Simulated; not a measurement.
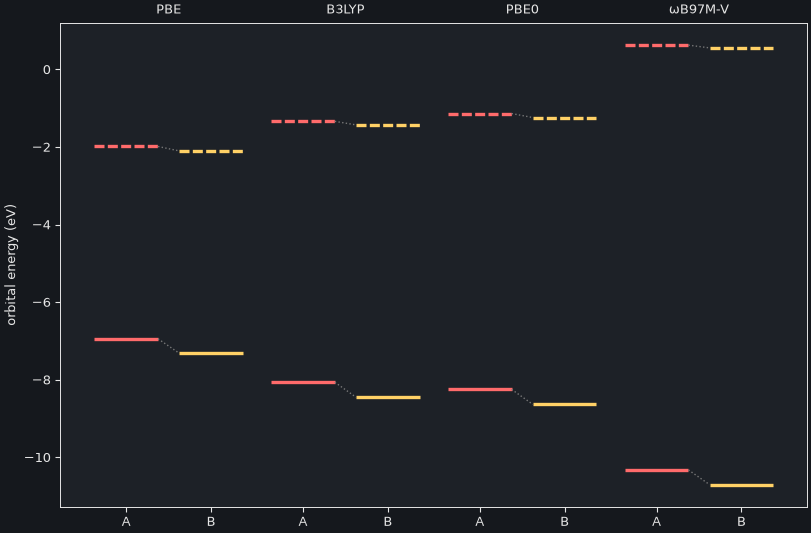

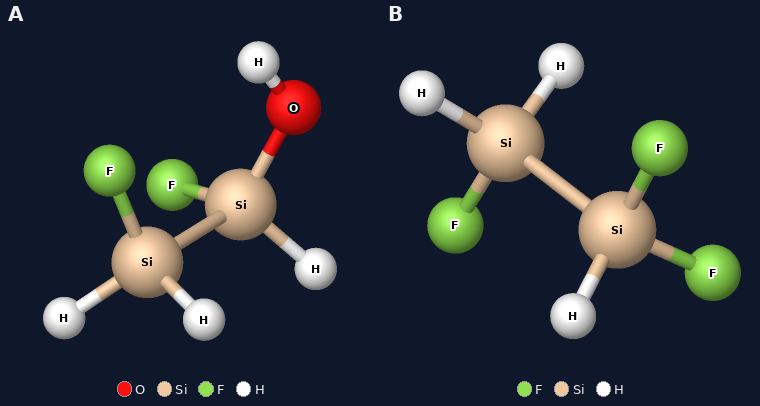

One change: A, Si₂H₄OF₂ (SMILES O[Si@H](F)[SiH2]F), becomes B, Si₂H₃F₃ (SMILES F[SiH2][SiH](F)F). OH on Si is replaced by F. HOMO (solid) and LUMO (dashed) computed in def2-TZVPP at PBE0-D4/def2-TZVP geometries, both minima by their frequencies, gas phase. Empty levels above zero depend strongly on the basis.

### What does the change do to HOMO and LUMO?

PBE: the HOMO falls by 0.37 eV, the LUMO falls by 0.11 eV, and the separation goes from 4.96 to 5.22 eV. B3LYP: the HOMO falls by 0.39 eV, the LUMO falls by 0.09 eV, and the separation goes from 6.73 to 7.02 eV. PBE0: the HOMO falls by 0.39 eV, the LUMO falls by 0.10 eV, and the separation goes from 7.11 to 7.40 eV. ωB97M-V: the HOMO falls by 0.38 eV, the LUMO falls by 0.07 eV, and the separation goes from 10.95 to 11.26 eV.

### Do the functionals agree on the effect?

They agree on the direction for both levels; the HOMO shift lies between −0.39 and −0.37 eV and the LUMO shift between −0.11 and −0.07 eV, while the separations themselves differ by up to 6.0 eV between functionals.

Note: one conformer of each flexible molecule.
